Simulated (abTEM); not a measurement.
# RhTe along [100]: contrast against defocus

RhTe, hexagonal, space group P6₃/mmc (No. 194), with a = 3.478 Å and c = 7.650 Å. Simulated picture (abTEM, multislice) for a parallel beam of 100 keV electrons through 21 Å of crystal, with a spherical aberration of 2.0 µm and a 35 mrad aperture. Underfocus counts as positive. On the right, the intensity at the marked columns in five pictures at separate settings of the focus.

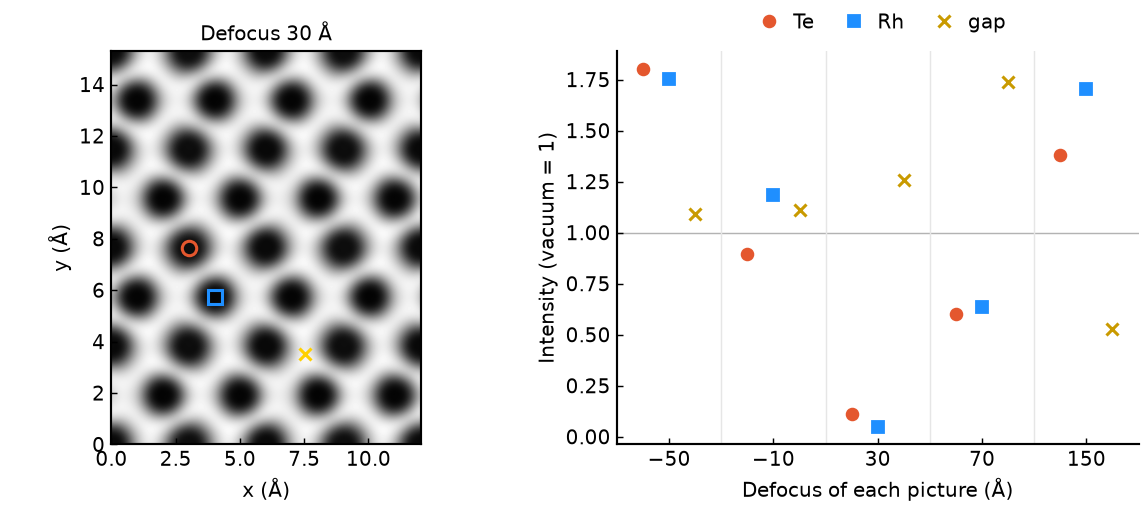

The Rh column is dark at a defocus of 30 Å (0.05 of the vacuum level) and bright at −50 Å (1.75). Whether atoms look dark or bright is a matter of focus, which is why such pictures are read beside a simulation. In the picture shown, the darkest of these places is the Rh column (0.05) and the brightest the gap (1.26). The run says nothing on whether this crystal structure is the stable one.

Run time: 8.4 s on 1 thread of Arm Neoverse N1, shared host (abTEM, HRTEM image, TeRh).
